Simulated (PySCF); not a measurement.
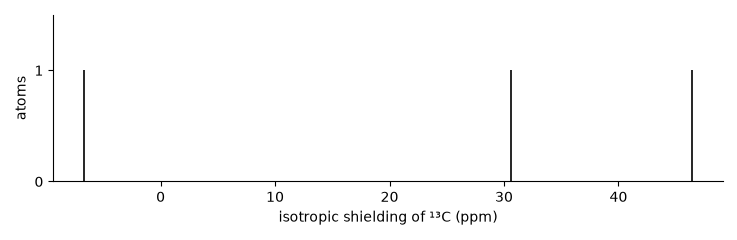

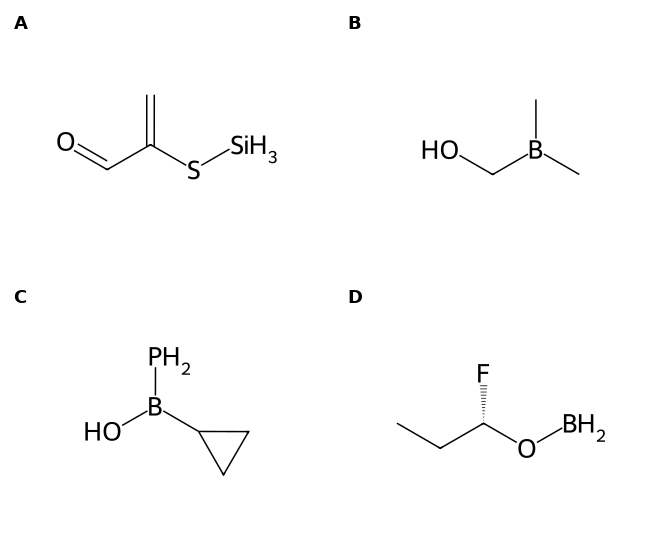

The sticks are computed shieldings of one of the molecules, for one fixed geometry (PBE0-D3(BJ)/def2-SVP) with near-equal lines merged to their mean. Low shielding means a high chemical shift. Method: GIAO B97-D/pcSseg-1 NMR shielding, non-relativistic, gas phase (PySCF 2.14.0).

> Which molecule gives this pattern?

A, `C=C(C=O)S[SiH3]`. Its 3 C atoms give lines at −6.7, 30.6, 46.5 ppm.

Time and hardware: 4 timed runs behind this (B97-D/pcSseg-1 NMR shielding; inputs of 12 to 14 atoms) took 13 to 21 s of wall time each, on one thread of Arm Neoverse V1. The hosts were shared, so the times are rough.
